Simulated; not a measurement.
## How cost and error scale: Σ13 (111) twist boundary in Li2S (234 atoms) repeated

Wanted: cost and convergence against size for Σ13 (111) twist boundary in Li2S (234 atoms).

Main program and level: unnamed code; Kohn-Sham DFT, PBE, PAW (set soft_2), plane waves.

### Step 1. Set-up

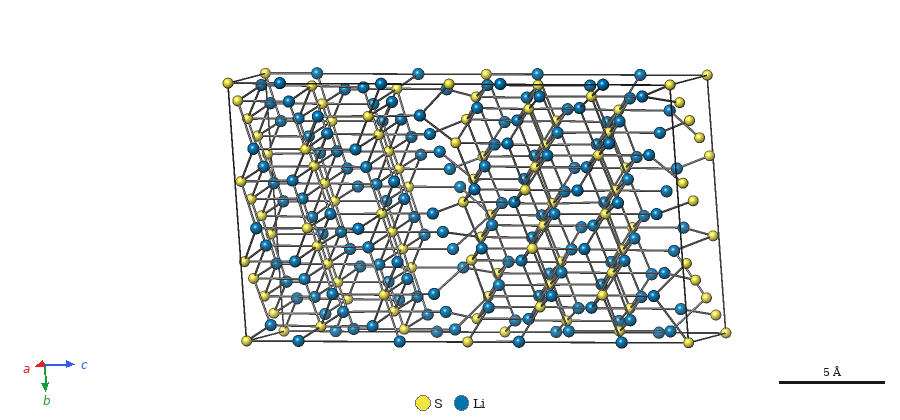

The starting structure, seen from the side, with the c axis across the page (sulfur yellow, lithium blue). Bonds to atoms that aren't drawn are left out. Some periodic images of atoms are drawn too.

The cell holds 234 atoms: 78 S and 156 Li. Cell: a = 14.558 Å, b = 14.558 Å, c = 21.360 Å, α = 90.0°, β = 90.0°, γ = 120.0°. It derives from Li2S (fluorite-type). Antifluorite-type Li2S (a = 5.71 Å); two grains turned against each other by 27.80 deg about [111]; 1 x 1 coincidence cells, 1 lattice periods a grain, two boundaries a cell, upper grain shifted by [0, 0] of the boundary cell and opened by 0.79 Å, no atom removed; not relaxed, displaced by a Gaussian of 0.02 Å. Regions: lower grain, 117 atoms (39 S and 78 Li); upper grain, 117 atoms (39 S and 78 Li).

Limits known from the start: The host structure and its lattice constant were typed by rule, without a check against the phase diagram.

### Step 2. Plane waves, typed cell on a dense mesh

The typed cell on a k-mesh is the yardstick: it samples like Γ on the cell repeated as often as the mesh has points along each axis. Its own convergence isn't tested.

The input, input.yaml:

```yaml
crystal:
  lattice:
    - [14.5577, 0.0, 0.0]
    - [-7.27885, 12.60734, 0.0]
    - [0.0, 0.0, 21.36002]
  atoms:
    - { symbol: S, position: [0.9242, 0.69435, 0.00138] }
    - { symbol: Li, position: [0.92399, 0.69264, 0.11629] }
    - { symbol: Li, position: [0.92287, 0.69404, 0.34767] }
    - { symbol: S, position: [0.84864, 0.3862, 0.00037] }
    - { symbol: Li, position: [0.84285, 0.38228, 0.11676] }
    - { symbol: Li, position: [0.84811, 0.38406, 0.34678] }
    - { symbol: S, position: [0.97553, 0.56149, 0.15332] }
    - { symbol: Li, position: [0.97515, 0.5632, 0.26889] }
    - { symbol: Li, position: [0.97404, 0.56287, 0.03798] }
    - { symbol: S, position: [0.76838, 0.07668, 0.99922] }
    - { symbol: Li, position: [0.77205, 0.07864, 0.11513] }
    - { symbol: Li, position: [0.77081, 0.07836, 0.34818] }
    - { symbol: S, position: [0.89762, 0.25833, 0.15593] }
    - { symbol: Li, position: [0.89748, 0.25816, 0.26905] }
    - { symbol: Li, position: [0.89584, 0.25769, 0.03785] }
    - { symbol: S, position: [0.95, 0.12729, 0.3077] }
    - { symbol: Li, position: [0.94579, 0.12393, 0.42434] }
    - { symbol: Li, position: [0.94908, 0.12941, 0.19344] }
    - { symbol: S, position: [0.69066, 0.76823, 0.99939] }
    - { symbol: Li, position: [0.69427, 0.76999, 0.11466] }
    - { symbol: Li, position: [0.69202, 0.76872, 0.34724] }
    - { symbol: S, position: [0.81883, 0.94881, 0.15499] }
    - { symbol: Li, position: [0.81902, 0.94695, 0.27188] }
    - { symbol: Li, position: [0.81612, 0.94468, 0.04144] }
    - { symbol: S, position: [0.61607, 0.46331, 0.00061] }
    - { symbol: Li, position: [0.61421, 0.46103, 0.11672] }
    - { symbol: Li, position: [0.61425, 0.46144, 0.3467] }
    - { symbol: S, position: [0.74507, 0.64, 0.15343] }
    - { symbol: Li, position: [0.74554, 0.64381, 0.26897] }
    - { symbol: Li, position: [0.74148, 0.63892, 0.03708] }
    - { symbol: S, position: [0.87237, 0.82304, 0.30767] }
    - { symbol: Li, position: [0.87157, 0.81874, 0.42098] }
    [... 196 atom lines left out ...]
    - { symbol: S, position: [0.10258, 0.35647, 0.80853] }
    - { symbol: Li, position: [0.103, 0.3585, 0.92477] }
    - { symbol: Li, position: [0.10135, 0.35745, 0.69335] }
    - { symbol: S, position: [0.18115, 0.12918, 0.80956] }
    - { symbol: Li, position: [0.18214, 0.13043, 0.92487] }
    - { symbol: Li, position: [0.17875, 0.12686, 0.69365] }
kpoints:
  mp_grid: { grid: [3, 3, 2] }
hamiltonian:
  xc: pbe
scf:
  occupations: { method: fermi_dirac, width: 0.025 }
output:
  forces: true
  stress: true
  populations: true
  dos:
    method: { smearing: { sigma: 0.1 } }
    de: 0.1
    projected: { site_lists: { Li: [Li], S: [S] } }
  eigenvalues: true
```

Run with:

```console
$ dft run input.yaml --threads 5 --pin off --max-ram 76800MiB --backend cuda --events-out ev --progress --plain --runs-dir out
```

Numbers of over 12 decimals in the logs are rounded to 6 here.

The program printed:

```text
Engine: dft, x86_64-unknown-linux-gnu
Pseudopotentials: kind: paw
Pseudopotential: S, paw, valence charge 6, recommended cutoff 420 eV (normal), S.paw
Pseudopotential: Li, paw, valence charge 3, recommended cutoff 420 eV (normal), Li.paw
Functional definition: PBE
  parameter kappa = 0.804
  parameter beta = 0.066725
  exchange = pbe_x(kappa = kappa, mu = beta*pi^2/3)
  correlation = pbe_c(beta = beta)
GPU FFT provider: cuFFT
GPU libraries: cuBLAS 13.8.2, cuFFT 12.4.0, cuSOLVER 12.3.4
Crystal: 234 atoms, lattice volume = 3920.287 Å³
Basis set: ecut = 420 eV, 76637 PW (Γ), exchange–correlation on 200×200×288 points (8 copies of the dense FFT grid, shifted against one another)
Bands: 702, of which v1, the nominal top of the filled ones, is band 468 counted from 1 (467 counted from 0)
Symmetry: 1 space group operations
Space group: P1 (ITA 1), of the structure as read, at distance tolerance 1.6e-4 Å
k-points: 10 of 18 (time reversal used)
Non-local potential: S, projectors of the file, l = 0: 2, l = 1: 2, l = 2: 2
Non-local potential: Li, projectors of the file, l = 0: 3, l = 1: 2, l = 2: 1
PAW form: soft (Blöchl's): semilocal exchange-correlation on the pseudo side does not see the compensation charge
PAW one-centre angular grid: S, 110 points (default); XC on 64 Gauss nodes
PAW one-centre angular grid: Li, 110 points (default); XC on 64 Gauss nodes
Initial density: superposition of atomic densities (neutral atoms: chi_scale 0, normalization atom), corrected by the library's trained network
Initial wavefunctions: pseudopotential atomic-orbital guess
GPU buffer pool allocated for 1440000 grid points (all kernels)
GPU transforms: local potential and band sums: pruned to the plane-wave sphere, on 100×100×144
Functional: x = pbe(κ = 0.804, μ = 0.219515), c = pbe(β = 0.066725)
SCF iter   1: F=—  HF=-102569.590596 eV  |F-HF|=—  |Δ(HF+E_count)|=         —  Δρ=1.20e-3  dr2=2.31e-1  ethr=1.77e-3  ⟨swp⟩=7.0  Hψ=30148  notcnv=0  defer=1761
preconditioner: auto → Resta (q_TF=auto, 2.149 Å⁻¹)  ε∞=3.3  [insulator: Δε(μ)=1.959 eV  Ē_g=9.745 eV  σ=0.025 eV  W_gap=1.00  n_scr=650 (ndim 8)  ℏωp=14.8 eV  f_vac=0.001  D(μ)=0.00/eV (n_scr^D=0)  ε∞_Penn≈3.3]
SCF iter   2: F=—  HF=-102569.553594 eV  |F-HF|=—  |Δ(HF+E_count)|=   3.70e-2  Δρ=5.67e-4  dr2=4.58e-2  ethr=2.46e-5  ⟨swp⟩=2.0  Hψ=8729  notcnv=0  defer=2191
SCF iter   3: F=—  HF=-102569.550924 eV  |F-HF|=—  |Δ(HF+E_count)|=   2.67e-3  Δρ=1.87e-4  dr2=6.68e-3  ethr=4.89e-6  ⟨swp⟩=2.0  Hψ=7188  notcnv=0  defer=2191
SCF iter   4: F=—  HF=-102569.551357 eV  |F-HF|=—  |Δ(HF+E_count)|=   4.33e-4  Δρ=5.42e-5  dr2=3.34e-4  ethr=7.13e-7  ⟨swp⟩=2.0  Hψ=7234  notcnv=0  defer=2191
SCF iter   5: F=—  HF=-102569.549264 eV  |F-HF|=—  |Δ(HF+E_count)|=   2.09e-3  Δρ=1.57e-5  dr2=2.23e-5  ethr=3.57e-8  ⟨swp⟩=2.0  Hψ=7388  notcnv=0  defer=2191
SCF iter   6: F=—  HF=-102569.552834 eV  |F-HF|=—  |Δ(HF+E_count)|=   3.57e-3  Δρ=6.54e-6  dr2=2.40e-6  ethr=2.38e-9  ⟨swp⟩=2.0  Hψ=11201  notcnv=0  defer=2216
SCF iter   7: F=—  HF=-102569.552836 eV  |F-HF|=—  |Δ(HF+E_count)|=   1.73e-6  Δρ=1.88e-6  dr2=2.89e-7  ethr=2.57e-10  ⟨swp⟩=2.0  Hψ=7609  notcnv=0  defer=2219
SCF iter   8: F=-102569.552836 eV  HF=-102569.552836 eV  |F-HF|=7.32e-9  |Δ(HF+E_count)|=   8.10e-8  Δρ=6.29e-7  dr2=1.52e-8  ethr=1.07e-11  ⟨swp⟩=15.6  Hψ=43787  notcnv=0
SCF 1 converged in 8 iterations: F = -102569.552836 eV  dr2 = 1.52e-8
  greatest PAW one-centre occupation: 1.000 electrons in one spin orbital (limit 2), on the Li atom at site 229 (counted from 0), in its partial waves of l = 0
SCF converged after 8 iterations
Free energy (F): -102569.552836 eV
Harris-Foulkes:  -102569.552836 eV  (|F-HF|=7.32e-9)
Internal energy: -102569.552836 eV  (E = F + TS)
E sigma→0 (E₀):  -102569.552836 eV
Fermi energy:    3.955428 eV
--- Per-component energies (eV) ---
  E_band       = -14385.577257
  E_kinetic    = 11866.995233
  E_local      = -31863.945286  (includes V_loc(G=0)·N_el)
  E_nonlocal   = -2965.461749
  E_hartree    = 10028.668086
  E_xc         = -9345.964036
  E_vxc        = -9103.171500  (∫ρ·V_xc dr)
  E_paw        = -50113.195513  (= ΣΔE_a)
  E_vpaw       = -2377.335786  (= ΣTr[D̂ρ^β])
  E_aug_tail   = 0.003689  (compensation charges beyond the density's cutoff)
  E_ewald      = -30176.653259
  E_smearing   = -0.000000  (= −TS)
  E_closure    = -0.000000  (closes the sum)
  Σ components = -102569.552836   (vs F -102569.552836, Δ=0.00e0)
--- Forces (eV/Å), atoms counted from 1 ---
  atom   1  S      0.13801965    -0.35174728    -0.78966126
  atom   2  Li     0.02803478    -0.07131017    -0.32621336
  atom   3  Li     0.07546567    -0.07664270    -0.20828383
  atom   4  S     -0.12896947     0.91546526     0.02321434
  atom   5  Li     0.07358109     0.11424527    -0.31416820
  atom   6  Li    -0.12381985     0.13531776    -0.05020380
  atom   7  S     -0.17511823     0.13971672     0.62103611
  atom   8  Li    -0.07090572     0.04759604    -0.22604355
  atom   9  Li    -0.07651816    -0.00910432    -0.08856680
  atom  10  S     -0.26199149     0.00265819    -0.64065904
  atom  11  Li    -0.09764123    -0.00434317    -0.25824257
  atom  12  Li     0.00841252    -0.01927143    -0.23316815
  atom  13  S     -0.02441279    -0.16305636     0.33622297
  atom  14  Li     0.00847404    -0.06685395    -0.15953822
[...]
atom 233  Li    -0.16295459    -0.34439774     0.82499624
  atom 234  Li     0.02160990     0.02422761    -0.32342747
  max |Σ_I F_I| component: 1.62e-5 eV/Å
--- Stress (GPa, compression-positive) ---
        0.366221       0.007165       0.095989
        0.007165       0.319466      -0.060515
        0.095990      -0.060514      -0.003049
  P = ⅓ Tr σ = 0.2275 GPa (2.275 kbar)
--- Band table (eV; the first three rows and the last of 10) ---
  k-point 0: bands = ["-44.0197", "-43.9142", "-43.9122", "-43.9073", [... 686 levels ...], "9.7035", "9.7295", "9.7517", "9.7565", "9.7610", "9.7701", "9.7894", "9.8014", "9.8223", "9.8541", "9.8619", "9.8744"]
[...]
--- Löwdin populations: 234 sites ---
  site symbol       q [e]
     0      S      7.1040
     1     Li      2.3539
     2     Li      2.3453
[...]
233     Li      2.3577
  spilling = 0.012505 (of n_electrons = 936.000000)
```

Elapsed: 35 s, on 1 × NVIDIA H100 80GB HBM3 with 5 threads of AMD EPYC 7R13 (Zen 3), shared host; peak memory 5.3 GiB.

That memory is the host's.

The program notes that it cut back its plan to fit the GPU's memory.

The run gave:

```yaml
free_energy: -102569.5528 eV
free_energy_per_atom: -438.3314 eV/atom
scf_cycles: 8
pressure: 0.2275 GPa
r_m_s_force_component: 0.9387 eV/Å
longest_force: 7.492 eV/Å
fermi_energy: 3.955 eV
spacing_of_highest_filled_and_lowest_empty_level: 1.905 eV
spilling_of_the_projection: 0.01251
```

The r.m.s. force component of 0.94 eV/Å sets the scale for the differences below.

### Step 3. Plane waves, 234 atoms

The typed cell is solved at Γ alone, the coarsest sampling of the series.

input.yaml, the sections that differ from step 2:

```yaml
kpoints:
  mp_grid: { grid: [1, 1, 1] }
output:
  forces: true
# crystal, hamiltonian, scf: as in step 2
```

Wall time 3.2 s (1 × NVIDIA H100 80GB HBM3 with 5 threads); peak memory 1.4 GiB.

That memory is the host's; the program planned up to 9.8 GiB on the GPU.

It converged in 8 SCF cycles; the log is left out.

The energy lies 0.293 meV/atom above the dense-mesh reference.

### Step 4. Support functions, 234 atoms

The typed cell is solved at Γ alone, now in support functions.

This step: Kohn-Sham DFT, PBE, PAW (set soft_2), localised support functions (medium).

Edit input.yaml of step 3 so:

```diff
@@ -13,2 +13,5 @@
   occupations: { method: fermi_dirac, width: 0.025 }
+  eigensolver: { kind: { support_functions: { accuracy: medium } } }
+  mixing: { beta: 0.2 }
+  max_iter: 150
 output:
```

The job ended after 5.8 s (1 × NVIDIA H100 80GB HBM3 with 5 threads; peak memory 1.4 GiB; 11 s of CPU time).

That memory is the host's; the program planned up to 5.6 GiB on the GPU.

The program notes that the band table was not solved further than the SCF left it, the forces don't sum to zero within tolerance and it switched symmetry off.

It converged in 18 SCF cycles; the log is left out.

The energy lies 0.0922 meV/atom above the dense-mesh reference, and 0.20 meV/atom below plane waves of the same size, an offset between the two bases that leaves the sampling error alike.

### Step 5. Plane waves, 936 atoms

The cell is repeated and solved at Γ in plane waves, whose cost grows towards the cube of the size.

This step: Kohn-Sham DFT, PBE, PAW (set soft_2), plane waves.

input.yaml, the sections that differ from step 4:

```yaml
crystal:
  lattice:
    - [14.5577, 0.0, 0.0]
    - [-7.27885, 12.60734, 0.0]
    - [0.0, 0.0, 21.36002]
  atoms:
    [... the 234 atom lines of step 2 ...]
  supercell: [2, 2, 1]
scf:
  occupations: { method: fermi_dirac, width: 0.025 }
# kpoints, hamiltonian, output: as in step 4
```

Wall time 27 s (1 × NVIDIA H100 80GB HBM3 with 5 threads); peak memory 3.3 GiB.

That memory is the host's; the program planned up to 67.5 GiB on the GPU.

The program repeats the typed cell 2×2×1 times, 936 atoms in all; totals in the log are those of the whole repeated cell, and force differences are taken after averaging over the copies of each atom.

It converged in 8 SCF cycles; the log is left out.

The energy lies 0.0216 meV/atom above the dense-mesh reference.

### Step 6. Support functions, 936 atoms

The repeated cell is solved at Γ in support functions.

This step: Kohn-Sham DFT, PBE, PAW (set soft_2), localised support functions (medium).

Edit input.yaml of step 5 so:

```diff
@@ -14,2 +14,5 @@
   occupations: { method: fermi_dirac, width: 0.025 }
+  eigensolver: { kind: { support_functions: { accuracy: medium } } }
+  mixing: { beta: 0.2 }
+  max_iter: 150
 output:
```

The job ended after 20 s (1 × NVIDIA H100 80GB HBM3 with 5 threads; peak memory 3.4 GiB).

That memory is the host's; the program planned up to 16.7 GiB on the GPU.

The program repeats the typed cell 2×2×1 times, 936 atoms in all; totals in the log are those of the whole repeated cell, and force differences are taken after averaging over the copies of each atom.

It converged in 18 SCF cycles; the log is left out.

The energy lies 0.179 meV/atom below the dense-mesh reference, and 0.20 meV/atom below plane waves of the same size, an offset between the two bases that leaves the sampling error alike.

### Step 7. Support functions, 4212 atoms

The repeated cell is solved at Γ in support functions.

Edit input.yaml of step 6 so:

```diff
@@ -7,3 +7,3 @@
     [... the 234 atom lines of step 2 ...]
-  supercell: [2, 2, 1]
+  supercell: [3, 3, 2]
 kpoints:
```

The program printed:

```text
Warning: scf.eigensolver.kind.support_functions: disabling space-group detection — the functions' gradient is summed over unrotated k-points, so no spatial operation reduces the k-mesh or symmetrises the density; time reversal is kept, so that k and −k are solved as one point where they differ and the mesh holds both, and exact exchange and, on two spinor components, a DFT+U term hold to it where the run has them: [...]
settings of this run that can trade accuracy for cost: scf.eigensolver.kind.support_functions [...]
[...]
device memory: the entry about to start is reckoned to put 62.6 GiB on a device that reports 69.1 GiB free
GPU FFT provider: cuFFT
GPU libraries: cuBLAS 13.8.2, cuFFT 12.4.0, cuSOLVER 12.3.4
Crystal: 4212 atoms, lattice volume = 70565.170 Å³
Basis set: ecut = 420 eV, 1379249 PW (Γ), exchange–correlation on 600×600×576 points (8 copies of the dense FFT grid, shifted against one another)
Bands: 9548, of which v1, the nominal top of the filled ones, is band 8424 counted from 1 (8423 counted from 0)
Symmetry: 1 space group operations
k-points: 1
[...]
GPU buffer pool allocated for 25920000 grid points (all kernels)
[...]
SCF iter   1: F=—  HF=-1845856.407097 eV  |F-HF|=—  |Δ(HF+E_count)|=         —  Δρ=2.52e-2  dr2=7.06e2  ethr=1.00e-1
[...]
SCF iter  20: F=—  HF=-1846252.597487 eV  |F-HF|=—  |Δ(HF+E_count)|=   5.57e-7  Δρ=4.89e-6  dr2=2.44e-5  ethr=1.36e-10  κ⁻¹=1.0e0(r=1)
SCF iter  21: F=-1846252.597489 eV  HF=-1846252.597489 eV  |F-HF|=6.66e-7  |Δ(HF+E_count)|=   1.92e-6  Δρ=1.02e-6  dr2=2.53e-6  ethr=1.36e-10
SCF 1 converged in 21 iterations: F = -1846252.795840 eV  dr2 = 2.53e-6
[...]
SCF converged after 21 iterations
Stability not checked: this state was not tested for a lower state beside it, because the mixer in use, unlike msr1, does not test its closes by its own steps (another_mixer; see scf.mixing.algorithm and scf.lower_state_search)
Free energy (F): -1846252.795840 eV
[...]
Internal energy: -1846252.795840 eV  (E = F + TS)
E sigma→0 (E₀):  -1846252.795840 eV
Fermi energy:    3.955611 eV
[...]
Σ components = -1846252.795840   (vs F -1846252.795840, Δ=0.00e0)
--- Forces (eV/Å), atoms counted from 1 ---
  atom   1  S      0.13787280    -0.35165290    -0.78935872
  atom   2  Li     0.02804004    -0.07159195    -0.32635036
  atom   3  Li     0.07548053    -0.07656416    -0.20935914
  atom   4  S     -0.12892978     0.91517315     0.02347644
  atom   5  Li     0.07351733     0.11424652    -0.31410498
  atom   6  Li    -0.12379680     0.13517201    -0.05058157
  [... forces on the other 4206 atoms ...]
  max |Σ_I F_I| component: 2.88e0 eV/Å
--- Band table (eV) ---
[... left out ...]
  guard bands above this table: 955 of the run's 9548 bands (output.publish_guard_bands: true publishes all)
```

It took 2.8 min on 1 × NVIDIA H100 80GB HBM3 with 5 threads; peak memory 12 GiB; 3.6 min of CPU time.

That memory is the host's; the program planned up to 62.6 GiB on the GPU.

The program repeats the typed cell 3×3×2 times, 4212 atoms in all; totals in the log are those of the whole repeated cell, and force differences are taken after averaging over the copies of each atom.

The energy lies 0.201 meV/atom below the dense-mesh reference.

### Step 8. Cost and error against size

Differences are against the typed cell on a 3×3×2 mesh, which samples like Γ on 4212 atoms (r.m.s. force component 0.939 eV/Å, gap 1.91 eV). Every repeated cell is solved at Γ, and forces are averaged over the copies of each atom. Hardware: 1 × NVIDIA H100 80GB HBM3 with 5 threads of AMD EPYC 7R13 (Zen 3), shared host.

| atoms | repeats | basis | Δ force, r.m.s. (meV/Å) | Δ energy (meV/atom) | less plane waves of the same size (meV/atom) | gap (eV) | spread among copies (meV/Å) | SCF cycles | time | host memory (GiB) | planned on the GPU (GiB) |
| --- | --- | --- | --- | --- | --- | --- | --- | --- | --- | --- | --- |
| 234 | 1×1×1 | plane waves | 0.84 | 0.293 | - | - | - | 8 | 3.2 s | 1.4 | 9.8 |
| 234 | 1×1×1 | support functions | 1.02 | 0.0922 | -0.20 | 1.90 | - | 18 | 5.8 s | 1.4 | 5.6 |
| 936 | 2×2×1 | plane waves | 0.099 | 0.0216 | - | - | 0 | 8 | 27 s | 3.3 | 68 |
| 936 | 2×2×1 | support functions | 0.585 | -0.179 | -0.20 | 1.91 | 0.003 | 18 | 20 s | 3.4 | 17 |
| 4212 | 3×3×2 | support functions | 0.555 | -0.201 | - | 1.91 | 0.003 | 21 | 2.8 min | 12 | 63 |

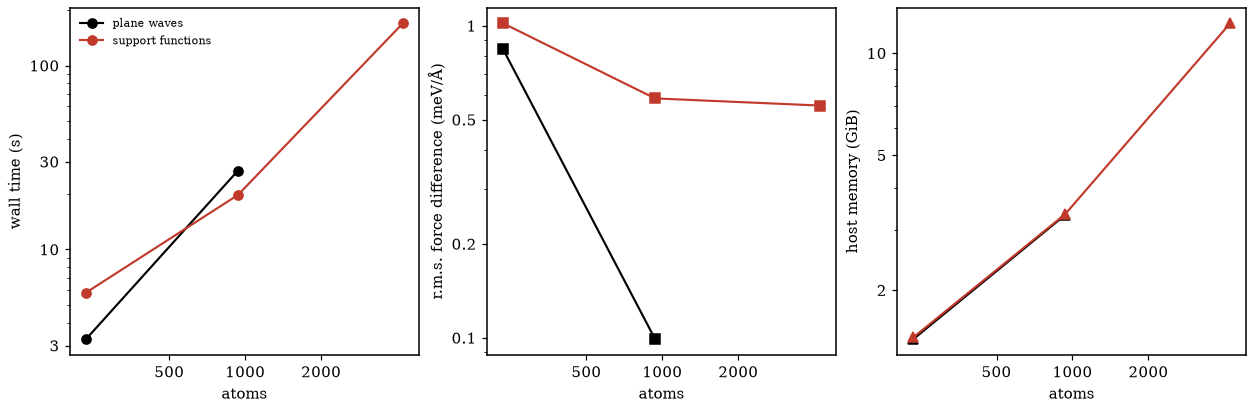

Time, error and memory against the number of atoms.

[end of part 1 of 2]

[Logs are printed without paths, hosts, clocks, repeated set-up lines and the standing remarks that a program may print on its own settings, such as how far it seeks lower states.]

[Hosts, paths, dates, database ids (printed as entryN), source tags and the programs' standing remarks are cut or masked in the printed files.]
